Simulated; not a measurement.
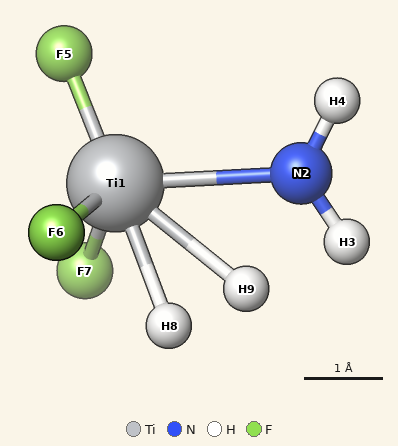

Fig. 1: The starting structure (ball-and-stick view, seen on its broad side; atoms are numbered from 1 in the order of the input). Sticks mark near contacts.

# TiNH4F3: geometry relaxation

System: TiNH4F3.
Method: RKS PBE0-D4/def2-SVP.

The input holds or restrains some coordinates. It belongs to a series of runs on one base structure; here: pulled along the bonds that form and break, towards end B. Figures and captions count atoms from 1; the log counts them from 0 in places.

Output:
```
The last accepted step is kept in [file] (removed where the run ends without a failure and the disk answers)
Engine: dft, x86_64-unknown-linux-gnu
Functional definition: PBE0
  parameter a = 0.25
  parameter kappa = 0.804
  parameter beta = 0.06672455060314922
  exchange = (1 - a)*pbe_x(kappa = kappa, mu = beta*pi^2/3) + a*exact_x
  correlation = pbe_c(beta = beta)
1199 factors; integrals over basis functions are off by at most 3.5e-4 eV
mean field evaluation 1: about -32781.5391 eV, gradient 8.5e1 eV
mean field evaluation 2: about -32293.4555 eV, gradient 4.5e2 eV
mean field evaluation 4: about -32792.3589 eV, gradient 4.9e1 eV
mean field evaluation 8: about -32797.5063 eV, gradient 1.2e0 eV
mean field evaluation 16: about -32797.5528 eV, gradient 1.7e-3 eV
mean field -32797.55283440 eV, -1205.2878356843 hartree, gradient 2.5e-5 eV, S^2 0.000000; 0 other end points of the search recorded, 0 dependent functions left out
the calculation of the forces begins
reference -32797.55291076 eV, -1205.2878384906 hartree; 30, 30 occupied and 77, 77 virtual orbitals, 1199 factors
relax step   1: F+E_penalty+E_count = -32797.69196066 eV  Δ(F+E_penalty+E_count) = +0.000e0 eV  max|allowed force component| = 4.391e0 eV/Å  E_restraint = 26.01951609 eV  max|allowed force component, restraints' pulls added| = 2.466e1 eV/Å  Δτ_max = 0.0000 Å  (34 SCF iters, accepted)
  distance Ti 0 - H 7 = 2.0000 Å
  distance H 8 - N 1 = 1.6541 Å
  distance Ti 0 - N 1 = 2.4100 Å
  distance H 8 - H 7 = 1.1056 Å
these checks for a lower state are left out or cut short: starts, cluster_reference, orbital_swaps, neighbouring_geometries, increment
1199 factors; integrals over basis functions are off by at most 7.3e-4 eV
mean field -32796.25915936 eV, -1205.2402940037 hartree, gradient 2.6e-5 eV, S^2 0.000000; 0 other end points of the search recorded, 0 dependent functions left out
[... from here on the field's lines of each further geometry are left out, up to the last ...]
relax step   2: F+E_penalty+E_count = -32796.39213393 eV  Δ(F+E_penalty+E_count) = +1.300e0 eV  max|allowed force component| = 3.967e0 eV/Å  E_restraint = 12.62064079 eV  max|allowed force component, restraints' pulls added| = 1.697e1 eV/Å  Δτ_max = 0.1949 Å  (44 SCF iters, accepted)
relax step   3: F+E_penalty+E_count = -32796.21254668 eV  Δ(F+E_penalty+E_count) = +1.796e-1 eV  max|allowed force component| = 4.549e0 eV/Å  E_restraint = 4.52104191 eV  max|allowed force component, restraints' pulls added| = 1.118e1 eV/Å  Δτ_max = 0.1948 Å  (45 SCF iters, accepted)
relax step   4: F+E_penalty+E_count = -32797.24300962 eV  Δ(F+E_penalty+E_count) = -1.030e0 eV  max|allowed force component| = 3.643e0 eV/Å  E_restraint = 0.99583147 eV  max|allowed force component, restraints' pulls added| = 4.952e0 eV/Å  Δτ_max = 0.1946 Å  (43 SCF iters, accepted)
relax step   5: F+E_penalty+E_count = -32798.77048761 eV  Δ(F+E_penalty+E_count) = -1.527e0 eV  max|allowed force component| = 2.244e0 eV/Å  E_restraint = 0.04052071 eV  max|allowed force component, restraints' pulls added| = 2.244e0 eV/Å  Δτ_max = 0.1945 Å  (42 SCF iters, accepted)
relax step   6: F+E_penalty+E_count = -32799.74773476 eV  Δ(F+E_penalty+E_count) = -9.772e-1 eV  max|allowed force component| = 2.814e0 eV/Å  E_restraint = 0.00102533 eV  max|allowed force component, restraints' pulls added| = 2.882e0 eV/Å  Δτ_max = 0.1945 Å  (41 SCF iters, accepted)
relax step   7: F+E_penalty+E_count = -32800.29762899 eV  Δ(F+E_penalty+E_count) = -5.499e-1 eV  max|allowed force component| = 2.059e0 eV/Å  E_restraint = 0.03250908 eV  max|allowed force component, restraints' pulls added| = 2.740e0 eV/Å  Δτ_max = 0.1949 Å  (41 SCF iters, accepted)
relax step   8: F+E_penalty+E_count = -32800.57680976 eV  Δ(F+E_penalty+E_count) = -2.792e-1 eV  max|allowed force component| = 1.068e0 eV/Å  E_restraint = 0.00488496 eV  max|allowed force component, restraints' pulls added| = 9.689e-1 eV/Å  Δτ_max = 0.1999 Å  (41 SCF iters, accepted)
relax step   9: F+E_penalty+E_count = -32800.67703786 eV  Δ(F+E_penalty+E_count) = -1.002e-1 eV  max|allowed force component| = 7.192e-1 eV/Å  E_restraint = 0.00814728 eV  max|allowed force component, restraints' pulls added| = 3.098e-1 eV/Å  Δτ_max = 0.2000 Å  (41 SCF iters, accepted)
relax step  10: F+E_penalty+E_count = -32800.72189468 eV  Δ(F+E_penalty+E_count) = -4.486e-2 eV  max|allowed force component| = 5.261e-1 eV/Å  E_restraint = 0.01770004 eV  max|allowed force component, restraints' pulls added| = 4.347e-1 eV/Å  Δτ_max = 0.1974 Å  (43 SCF iters, accepted)
relax step  11: F+E_penalty+E_count = -32800.77997530 eV  Δ(F+E_penalty+E_count) = -5.808e-2 eV  max|allowed force component| = 5.453e-1 eV/Å  E_restraint = 0.01412635 eV  max|allowed force component, restraints' pulls added| = 2.419e-1 eV/Å  Δτ_max = 0.1999 Å  (41 SCF iters, accepted)
relax step  12: F+E_penalty+E_count = -32800.82432653 eV  Δ(F+E_penalty+E_count) = -4.435e-2 eV  max|allowed force component| = 6.653e-1 eV/Å  E_restraint = 0.01376602 eV  max|allowed force component, restraints' pulls added| = 7.494e-2 eV/Å  Δτ_max = 0.1999 Å  (41 SCF iters, accepted)
relax step  13: F+E_penalty+E_count = -32800.83478134 eV  Δ(F+E_penalty+E_count) = -1.045e-2 eV  max|allowed force component| = 5.872e-1 eV/Å  E_restraint = 0.02229625 eV  max|allowed force component, restraints' pulls added| = 4.836e-1 eV/Å  Δτ_max = 0.1950 Å  (40 SCF iters, accepted)
the calculation of the forces begins
reference -32800.73149093 eV, -1205.4046491573 hartree; 30, 30 occupied and 77, 77 virtual orbitals, 1199 factors
relax step  14: F+E_penalty+E_count = -32800.84862187 eV  Δ(F+E_penalty+E_count) = -1.384e-2 eV  max|allowed force component| = 7.335e-1 eV/Å  E_restraint = 0.01402757 eV  max|allowed force component, restraints' pulls added| = 6.248e-2 eV/Å  Δτ_max = 0.1050 Å  (35 SCF iters, accepted)
  distance Ti 0 - H 7 = 1.6932 Å
  distance H 8 - N 1 = 1.0387 Å
  distance Ti 0 - N 1 = 3.2420 Å
  distance H 8 - H 7 = 1.8705 Å
1199 factors; integrals over basis functions are off by at most 1.1e-3 eV
mean field evaluation 128: about -32568.3248 eV, gradient 3.6e2 eV
```

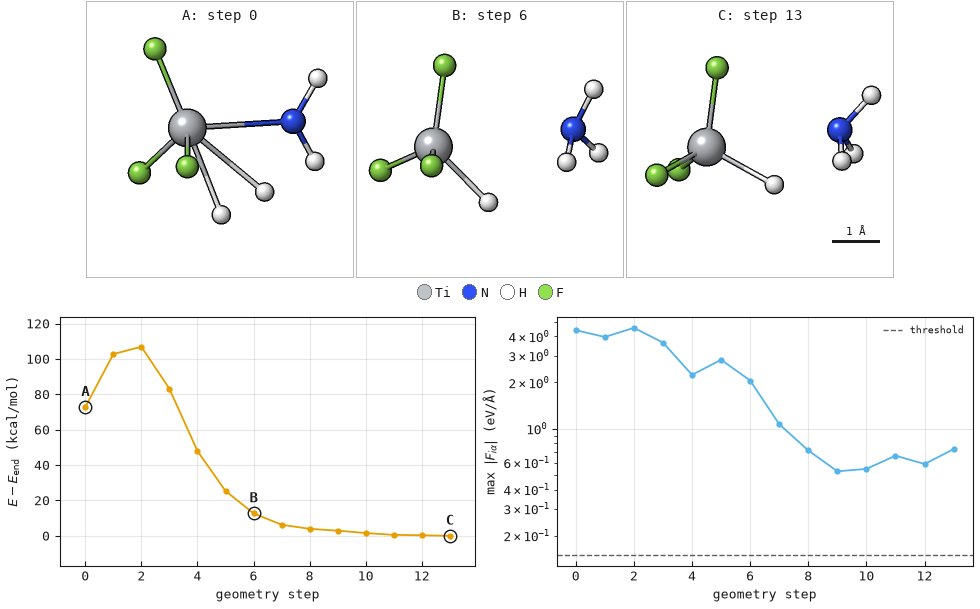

Fig. 2: Frames of the restrained relaxation (ball-and-stick view, seen at a tilt) above the curves, on which the letters mark them (the first geometry is step 0 here and step 1 in the log).

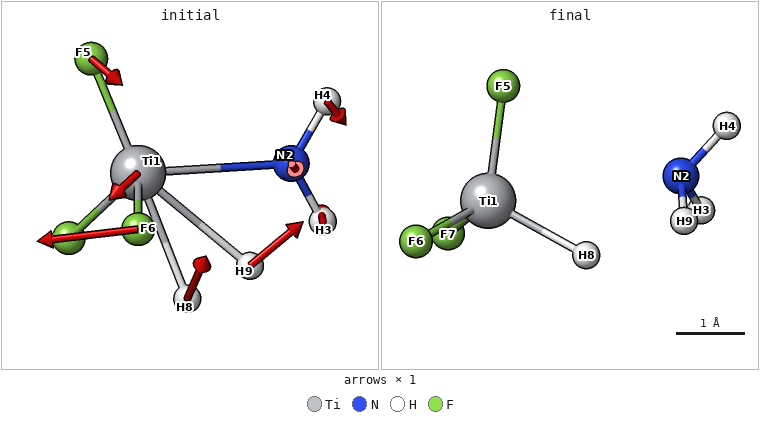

Fig. 3: Before (left) and after (right) the restrained relaxation, at one scale (ball-and-stick view, seen at a tilt). The red arrows give the displacements, at true length. The atom that moves furthest after the best rigid fit is F6 (1.52 Å). Largest moves by element: F 1.52 Å, H 1.09 Å, Ti 0.67 Å, N 0.45 Å. Among the contacts that change: Ti1–N2 2.410 → 3.242 Å, Ti1–H9 2.209 → 2.992 Å, N2–H9 1.654 → 1.039 Å, Ti1–H8 2.000 → 1.693 Å. New bonds form: N2–H9 (1.65 → 1.04 Å). Bonds break: Ti1–H9 (2.21 → 2.99 Å), Ti1–N2 (2.41 → 3.24 Å). Among the angles that change: F5–Ti1–H8 178.9° → 109.0°, F7–Ti1–H8 70.1° → 110.6°, F6–Ti1–H8 69.8° → 102.3°. After 13 geometry steps the energy has fallen by 72.8 kcal/mol. The largest force component goes from 4.4 to 0.73 eV/Å. (Atoms are counted from 1 in the order of the input.)

```
mean field -32800.73141277 eV, -1205.4046462851 hartree, gradient 2.0e-5 eV, S^2 0.000000; 1 other end points of the search recorded, 0 dependent functions left out
the calculation of the forces begins
reference -32800.73149093 eV, -1205.4046491573 hartree; 30, 30 occupied and 77, 77 virtual orbitals, 1199 factors
Total energy: -32800.84870003 eV, -1205.4089565121 hartree
Atom 0 at    -0.377276     0.127253    -0.540824 Å, force    -0.018382     0.064903     0.683669 eV/Å
Atom 1 at    -0.190597    -0.330403     2.663322 Å, force    -0.510880     0.505117    -0.733499 eV/Å
Atom 2 at    -0.691764    -1.041965     3.189415 Å, force    -0.013786    -0.031330     0.026988 eV/Å
Atom 3 at     0.485394     0.100595     3.288600 Å, force     0.026283     0.036064     0.020479 eV/Å
Atom 4 at     1.284285     0.531496    -0.303989 Å, force     0.033272    -0.002034    -0.022288 eV/Å
Atom 5 at    -0.929316     0.881272    -1.988193 Å, force    -0.019438     0.016506    -0.047016 eV/Å
Atom 6 at    -0.757852    -1.555459    -0.607222 Å, force    -0.017522    -0.052043     0.020969 eV/Å
Atom 7 at    -1.305973     0.900763     0.644981 Å, force    -0.015745     0.008513    -0.419273 eV/Å
Atom 8 at    -0.881901     0.397149     2.395810 Å, force     0.536199    -0.545696     0.469971 eV/Å
Dipole moment:    -0.110135     0.052758     0.541005 e Å
```

Trajectory as extended XYZ (Å, eV, eV/Å), 12 of the 14 frames kept, from step=1 to step=14:
```
9
Properties=species:S:1:pos:R:3:forces:R:3 step=1 energy=-32797.69196
Ti    0.0000    0.0000    0.0000   -1.0617  -0.0351   1.6251
N     0.0000    0.0000    2.4100    0.2378  -0.1988  -2.4929
H    -0.8770   -0.2713    2.9400    2.1168   0.2267   0.1692
H     0.8770    0.2713    2.9400   -1.7302  -0.3928  -0.4722
F     1.7257    0.0000   -0.6094   -2.4443   0.0070   0.9741
F    -0.8619    1.4933   -0.6094    1.6415  -2.0178   0.5132
F    -0.8619   -1.4933   -0.6094    1.6456   1.9850   0.4414
H    -1.8980    0.0060    0.6306    0.6645  -0.1804   3.6330
H    -1.4689    0.0047    1.6495   -1.0700   0.6062  -4.3910
9
Properties=species:S:1:pos:R:3:forces:R:3 step=2 energy=-32796.39213
Ti   -0.0557   -0.0002   -0.1276   -1.5227  -0.1279   2.5599
N    -0.0652    0.0072    2.4942    1.0481   0.1674  -3.9672
H    -0.8843   -0.2781    2.9668    0.0343  -1.1121   2.6965
H     0.8582    0.2672    2.9421   -2.0786  -0.0885  -0.3858
F     1.7044    0.0001   -0.6024   -1.8058   0.0044   0.6481
F    -0.8586    1.4939   -0.6153    1.2540  -0.8382  -0.3989
F    -0.8585   -1.4942   -0.6160    1.2624   0.7981  -0.4917
H    -1.8778    0.0041    0.5165    0.7158  -0.1592   2.7188
H    -1.3276    0.0107    1.7836    1.0925   1.3560  -3.3798
9
Properties=species:S:1:pos:R:3:forces:R:3 step=3 energy=-32796.21255
Ti   -0.1284   -0.0032   -0.2517   -0.6126  -0.1640   2.4308
N    -0.1212    0.0131    2.5743   -0.2962   0.2203  -4.5490
H    -0.9008   -0.3087    3.0307   -0.7951  -2.0859   4.4121
H     0.8281    0.2704    2.9386   -2.0601   0.1545  -0.4933
F     1.6788    0.0001   -0.5943   -1.5199   0.0206   0.7316
F    -0.8484    1.4999   -0.6336    0.5193   0.8105  -1.2209
F    -0.8487   -1.5021   -0.6367    0.4797  -0.8661  -1.2941
H    -1.8531   -0.0003    0.4188    0.8344  -0.0618   1.6881
H    -1.1714    0.0416    1.8959    3.4505   1.9718  -1.7055
9
Properties=species:S:1:pos:R:3:forces:R:3 step=5 energy=-32798.77049
Ti   -0.2792   -0.0202   -0.4770    1.0796  -0.0045   0.8363
N    -0.2227    0.0212    2.7444   -0.5533   0.1549  -2.0882
H    -0.8496   -0.4694    3.3034   -0.0975  -1.4655   2.2439
H     0.7335    0.2737    2.9542   -0.5850   0.2014  -0.1535
F     1.5550   -0.0008   -0.4820   -1.8019  -0.0119   0.6821
F    -0.8185    1.5735   -0.8368    0.0238   0.3638  -0.9898
F    -0.8302   -1.5968   -0.8537   -0.0463  -0.5443  -1.0808
H    -1.7537   -0.0221    0.3790    0.6857   0.0525   0.9579
H    -0.8997    0.2515    2.0104    1.2950   1.2537  -0.4079
9
Properties=species:S:1:pos:R:3:forces:R:3 step=6 energy=-32799.74773
Ti   -0.3290   -0.0364   -0.5131    0.4216  -0.1125   0.6173
N    -0.2084   -0.0577    2.7447   -1.2599   0.5652  -2.8137
H    -0.7810   -0.5657    3.3814    0.2268  -0.4584   0.9263
H     0.7047    0.3147    2.9796   -0.5725   0.1946   0.2134
F     1.4506   -0.0078   -0.3396   -1.2200   0.0086   0.4279
F    -0.7983    1.5591   -1.0244    0.0966  -0.4085  -0.5745
F    -0.8104   -1.6157   -1.0416    0.0471   0.3457  -0.5960
H    -1.7088   -0.0104    0.4705    0.5812   0.0506   0.4310
H    -0.8843    0.4306    2.0845    1.6790  -0.1852   1.3683
9
Properties=species:S:1:pos:R:3:forces:R:3 step=7 energy=-32800.29763
Ti   -0.3714   -0.0548   -0.5513   -0.0191  -0.0253   0.9943
N    -0.1829   -0.1464    2.6788   -1.1591   2.0587  -2.0288
H    -0.7201   -0.6215    3.3970    0.3201   0.0906   0.3361
H     0.6439    0.3783    3.0077   -0.7553  -0.4605   0.2346
F     1.3475   -0.0227   -0.1964   -0.6316   0.0172   0.1078
F    -0.7701    1.5124   -1.1953    0.0240  -0.4746  -0.3278
F    -0.8070   -1.5933   -1.2233    0.0133   0.3705  -0.3523
H    -1.6298   -0.0104    0.6034    0.4662   0.0511  -0.3496
H    -0.8752    0.5691    2.2212    1.7415  -1.6276   1.3858
9
Properties=species:S:1:pos:R:3:forces:R:3 step=8 energy=-32800.57681
Ti   -0.4238   -0.0606   -0.5327    0.1704   0.0922   0.2497
N    -0.1752   -0.1580    2.7018   -0.7149   1.0062  -1.0677
H    -0.6533   -0.6168    3.4750    0.1221   0.0777   0.0476
H     0.6319    0.3717    3.0455   -0.3372  -0.1641   0.0620
F     1.2714   -0.0091   -0.1249   -0.4392   0.0253   0.1065
F    -0.7413    1.4265   -1.3735   -0.0021  -0.4921   0.0010
F    -0.7682   -1.5396   -1.3717   -0.0476   0.3602   0.0336
H    -1.6433    0.0694    0.6425    0.2147  -0.0049  -0.3652
H    -0.8633    0.5271    2.2799    1.0338  -0.9006   0.9324
9
Properties=species:S:1:pos:R:3:forces:R:3 step=9 energy=-32800.67704
Ti   -0.4177   -0.0491   -0.5373   -0.1480   0.1794   0.3852
N    -0.1535   -0.1776    2.6977   -0.5989   0.5382  -0.6656
H    -0.5984   -0.6966    3.4523    0.0334   0.0317   0.0302
H     0.6084    0.3742    3.0930   -0.1113  -0.0510   0.0049
F     1.2370    0.0628   -0.0303   -0.0855   0.0213  -0.0488
F    -0.7476    1.3159   -1.5400    0.0467  -0.1267  -0.0302
F    -0.8088   -1.5209   -1.3534    0.0198   0.0030   0.0674
H    -1.6155    0.2155    0.6328    0.1247  -0.0301  -0.3760
H    -0.8689    0.4865    2.3271    0.7192  -0.5659   0.6330
9
Properties=species:S:1:pos:R:3:forces:R:3 step=10 energy=-32800.72190
Ti   -0.4068    0.0090   -0.5409   -0.3555   0.0676  -0.1347
N    -0.1854   -0.2328    2.7023   -0.4772   0.3448  -0.4321
H    -0.5776   -0.7471    3.4920    0.0194   0.0354  -0.1012
H     0.6009    0.3084    3.0584    0.0005   0.0112   0.0015
F     1.2480    0.1731   -0.0535   -0.0879   0.0428   0.0113
F    -0.7396    1.2417   -1.7227    0.1092  -0.3726   0.3854
F    -0.8181   -1.5315   -1.2238    0.1268   0.2313   0.2162
H    -1.5799    0.3441    0.6361    0.1386   0.0881  -0.4203
H    -0.9064    0.4459    2.3940    0.5261  -0.4486   0.4739
9
Properties=species:S:1:pos:R:3:forces:R:3 step=12 energy=-32800.82433
Ti   -0.4023    0.0886   -0.5416   -0.1048  -0.0220   0.5537
N    -0.2088   -0.3365    2.6691   -0.4438   0.5282  -0.6653
H    -0.6601   -0.8862    3.3975    0.0081  -0.0043  -0.0170
H     0.5960    0.1304    3.0828   -0.0089  -0.0121   0.0295
F     1.2347    0.4501   -0.1145   -0.0357  -0.0019  -0.0202
F    -0.8131    1.0260   -1.9310   -0.0022  -0.0593   0.0407
F    -0.7769   -1.5745   -0.8336    0.0358   0.0745   0.0404
H    -1.4597    0.7055    0.6295    0.0509   0.0437  -0.4346
H    -0.8749    0.4072    2.3838    0.5006  -0.5468   0.4728
9
Properties=species:S:1:pos:R:3:forces:R:3 step=13 energy=-32800.83478
Ti   -0.3863    0.1272   -0.5423   -0.1145  -0.1419   0.3726
N    -0.2025   -0.3538    2.6589   -0.3606   0.4378  -0.2017
H    -0.7071   -1.0079    3.2751    0.2825   0.3801  -0.3137
H     0.5482    0.0883    3.2054   -0.3434  -0.2345  -0.1920
F     1.2665    0.5505   -0.2321   -0.2424  -0.0809  -0.0626
F    -0.8854    0.9056   -2.0137    0.1132  -0.2095   0.4017
F    -0.7661   -1.5692   -0.6390    0.1182   0.4621   0.0259
H    -1.3676    0.8689    0.6362    0.0859  -0.0259  -0.5054
H    -0.8648    0.4010    2.3934    0.4613  -0.5872   0.4752
9
Properties=species:S:1:pos:R:3:forces:R:3 step=14 energy=-32800.84862
Ti   -0.3773    0.1273   -0.5408   -0.0184   0.0649   0.6837
N    -0.1906   -0.3304    2.6633   -0.5109   0.5051  -0.7335
H    -0.6918   -1.0420    3.1894   -0.0138  -0.0313   0.0270
H     0.4854    0.1006    3.2886    0.0263   0.0361   0.0205
F     1.2843    0.5315   -0.3040    0.0333  -0.0020  -0.0223
F    -0.9293    0.8813   -1.9882   -0.0194   0.0165  -0.0470
F    -0.7579   -1.5555   -0.6072   -0.0175  -0.0520   0.0210
H    -1.3060    0.9008    0.6450   -0.0157   0.0085  -0.4193
H    -0.8819    0.3971    2.3958    0.5362  -0.5457   0.4700
```

This output came from the following input.

The input:
```yaml
crystal:
  periodic: [false, false, false]
  atoms:
    - { symbol: Ti, position_ang: [0.0, 0.0, 0.0] }
    - { symbol: "N", position_ang: [0.0, 0.0, 2.41] }
    - { symbol: H, position_ang: [-0.877, -0.2713, 2.94] }
    - { symbol: H, position_ang: [0.877, 0.2713, 2.94] }
    - { symbol: F, position_ang: [1.7257, 0.0, -0.6094] }
    - { symbol: F, position_ang: [-0.8619, 1.4933, -0.6094] }
    - { symbol: F, position_ang: [-0.8619, -1.4933, -0.6094] }
    - { symbol: H, position_ang: [-1.898, 0.006, 0.6306] }
    - { symbol: H, position_ang: [-1.4689, 0.0047, 1.6495] }
basis:
  gaussian: { orbitals: def2-SVP }
hamiltonian:
  xc: pbe0
  dispersion: d4
relax:
  f_tol: 0.15
  max_steps: 25
  restrain:
    - { distance: [0, 7], at: 1.7, k: 30.0 }
    - { distance: [8, 1], at: 1.06, k: 30.0 }
    - { distance: [0, 1], at: 3.26, k: 30.0 }
    - { distance: [8, 7], at: 1.86, k: 30.0 }
```

Run as:
```bash
dft run input.yaml --threads 2 --pin off --max-ram 3072MiB --backend cpu --events-out ev --progress --plain --runs-dir out
```

Summary:

- outcome: converged under the restraints of the input
- total energy: −32800.8487 eV
- mean-field energy: −32800.7315 eV
- largest force (length of the vector) at the end, held atoms and coordinates included: 1.027 eV/Å
- hardware: 2 threads of Intel Xeon (Granite Rapids), 32 GiB of memory available, shared host
- wall time: 31 s (CPU time 59 s)
- peak memory: 0.27 GiB
